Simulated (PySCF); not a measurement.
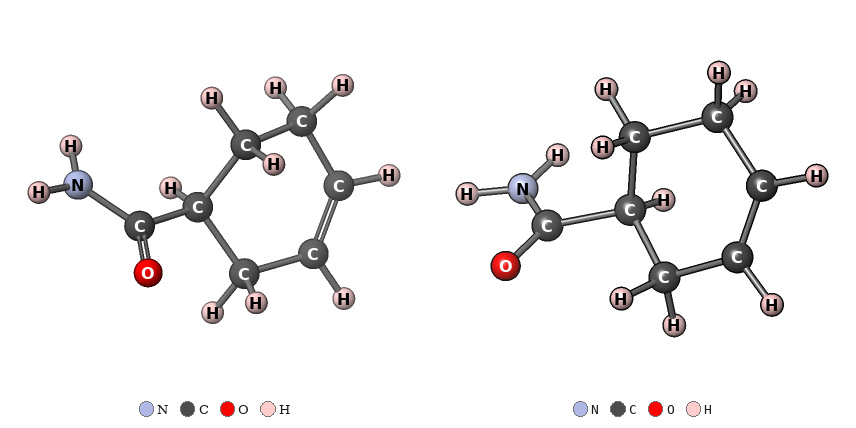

Both panels show the same species.

Computed geometry: PBE0-D3(BJ)/def2-SVP optimisation. No frequency run is at hand to confirm it as a minimum.

Identify the structure.

Formula C₇H₁₁NO. SMILES: `NC(=O)[C@@H]1CC=CCC1`. Independent rings (smallest set): 1 of 6 members. Among its groups: amide, alkene. This geometry has C1 symmetry. Coordination: 1 N trigonal planar; 3 C trigonal planar; 4 C tetrahedral.

More results for the same structure follow; atom numbers are the same in all pictures, views and colours differ.

Geometry

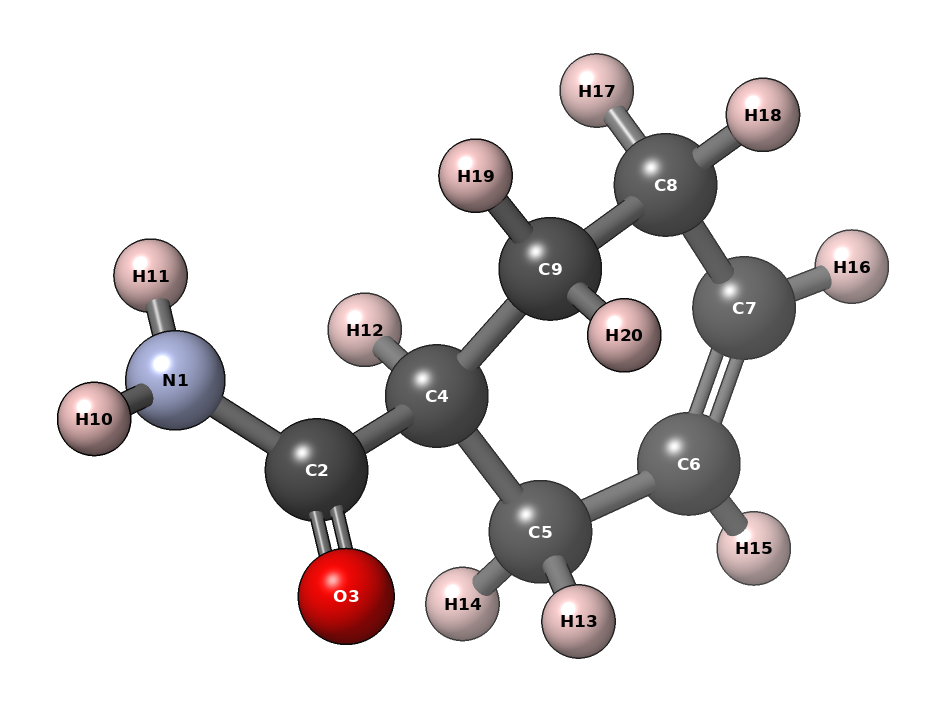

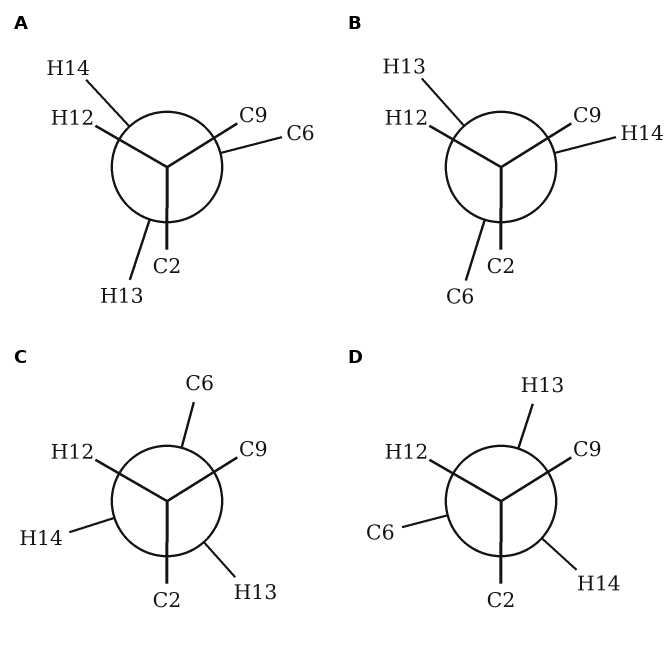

Distant atoms are faded towards the background colour. Bonds that would overlap in a projection are set slightly apart. No frequency run is at hand to confirm it as a minimum.

> Which Newman projection shows the view along C4–C5, with C4 in front?

C. The torsion angle C9–C4–C5–C6 is −43°, synclinal (gauche).

Dipole moment

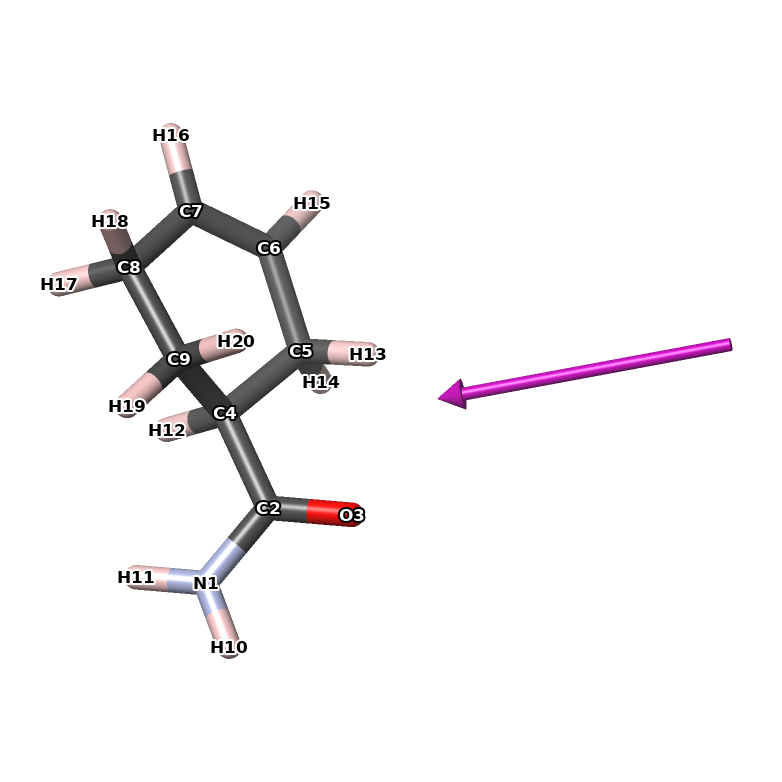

The arrow beside the molecule shows the direction of the dipole moment, from the negative to the positive end (its length means nothing). No frequency run is at hand to confirm it as a minimum. Method: PBE0/pcSseg-1 in tetrahydrofuran (IEF-PCM) (PySCF 2.14.0).

> Estimate the dipole moment.

4.80 D; it points from the side of H13 to the side of H17 (the outermost atoms at the two ends).

NMR shielding

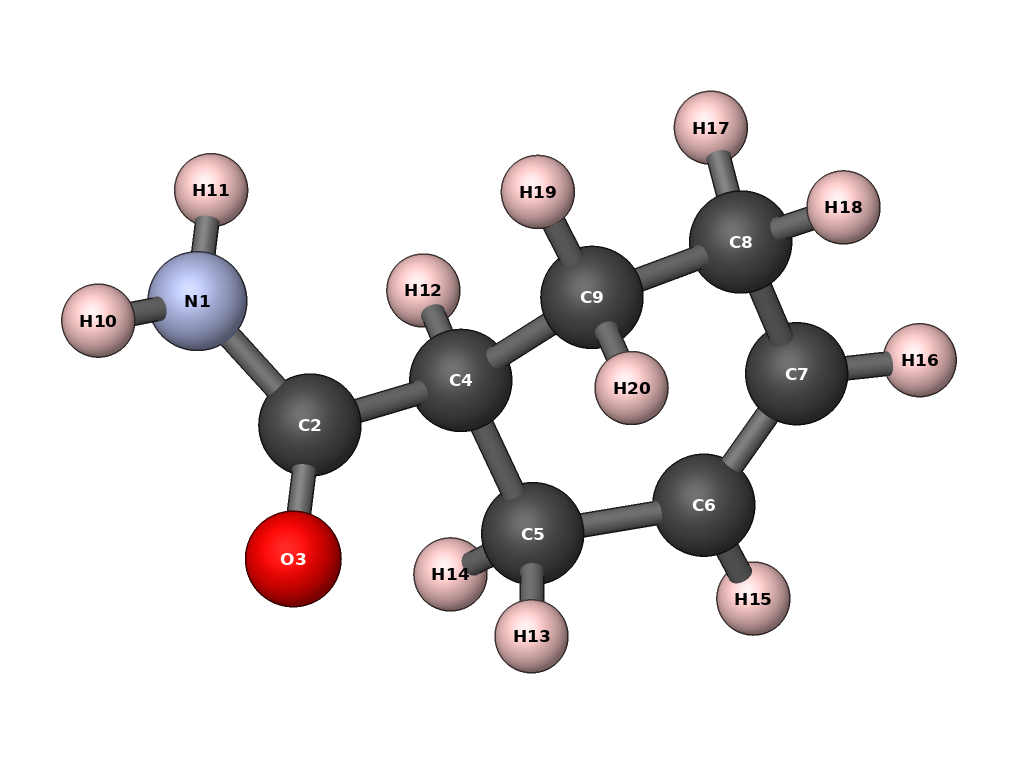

No frequency run is at hand to confirm it as a minimum. Method: GIAO PBE0/pcSseg-1 NMR shielding, non-relativistic, IEF-PCM tetrahydrofuran (PySCF 2.14.0). Principal shieldings σ11 ≤ σ22 ≤ σ33, span Ω = σ33 − σ11, skew κ = 3(σiso − σ22)/Ω.

Give the shielding tensors of the O atoms.

```csv
atom,σ11,σ22,σ33,σiso,Ω,κ
O3,−308.8,−160.3,353.9,−38.4,662.7,0.55
```

Shieldings and span in ppm.

Quadrupole coupling

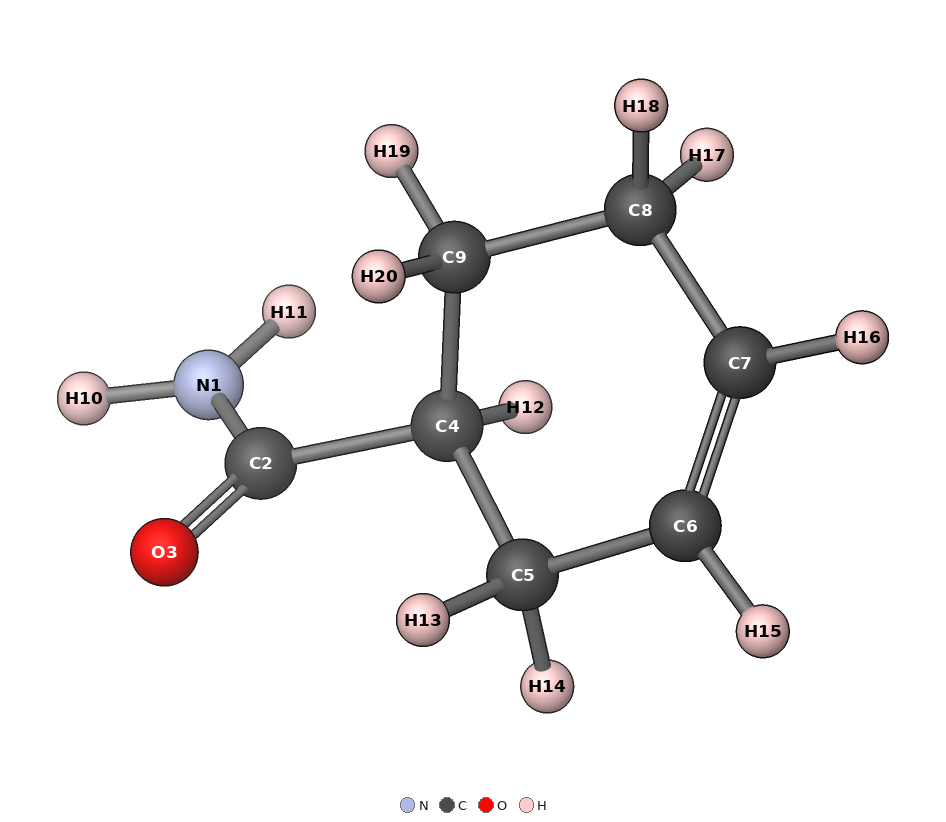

No frequency run is at hand to confirm it as a minimum. Electric field gradients from the ground-state density, PBE0/pcSseg-1 in chloroform (IEF-PCM) (PySCF 2.14.0), non-relativistic apart from any core potentials.

Give the largest field-gradient component, the quadrupole coupling constant and the asymmetry for 14N at N1 (Q = 20.44 mb), 17O at O3 (Q = −25.6 mb), 2H at H10 (Q = 2.86 mb), 2H at H11 (Q = 2.86 mb).

```csv
atom,V_zz (a.u.),e²qQ/h (MHz),η
N1,−0.911,−4.38,0.06
O3,−1.556,9.36,0.09
H10,0.399,0.268,0.17
H11,0.403,0.271,0.19
```

Wall time of the runs with 20 atoms in the input: PBE0/pcSseg-1 NMR shielding (2 runs), 96 s to 1.7 min each; PBE0-D3(BJ)/def2-SVP geometry optimisation, 3.5 min. They ran on one thread (processor not recorded). This isn't a like-for-like benchmark.
